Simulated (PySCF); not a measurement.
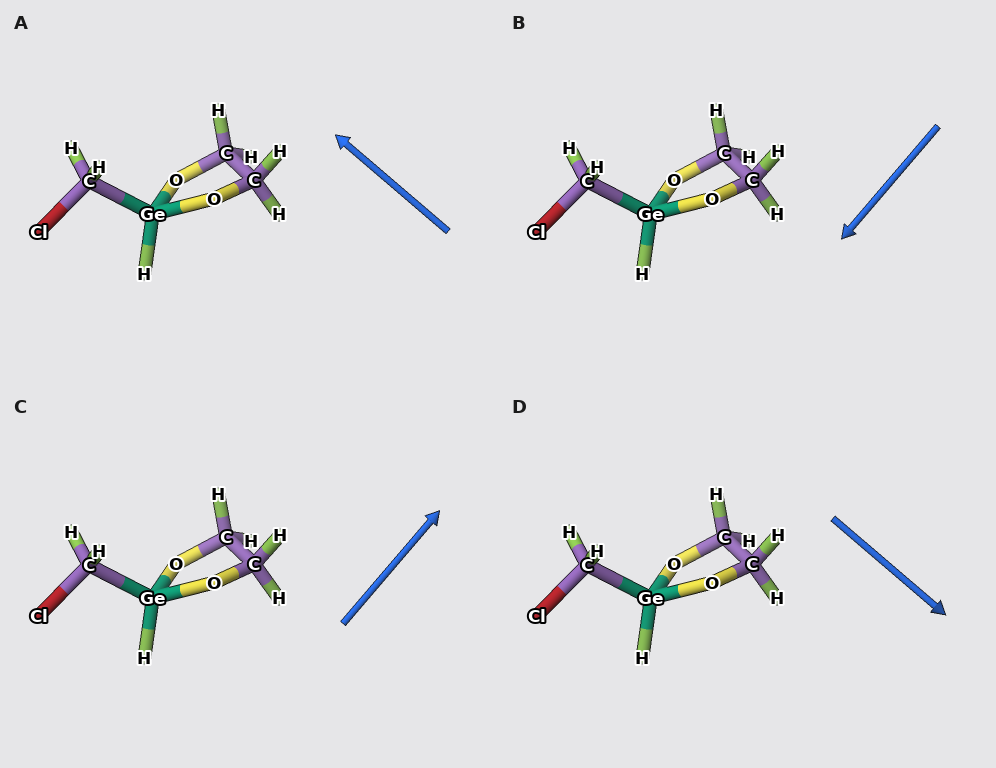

The same molecule four times, each with an arrow. The computed structure is the end point of a GFN2-xTB optimisation. No frequency run is at hand to confirm it as a minimum. Level of theory: B3LYP/def2-SVPD, gas phase (PySCF 2.14.0).

Question: Which arrow points along the dipole moment, from the negative to the positive end?

Answer: C. The dipole moment is 1.56 D.

The geometry is semi-empirical. Around Ge such bond lengths and angles can be off by a tenth of an ångström or more and by several degrees, and values that hang on the shape move with them.

The TDDFT B3LYP/def2-SVPD run behind this (14 atoms in its input) needed 1.9 min on one thread of Intel Xeon at 2.5 GHz, with a peak memory of 0.89 GiB. The host was shared, so the time is rough.
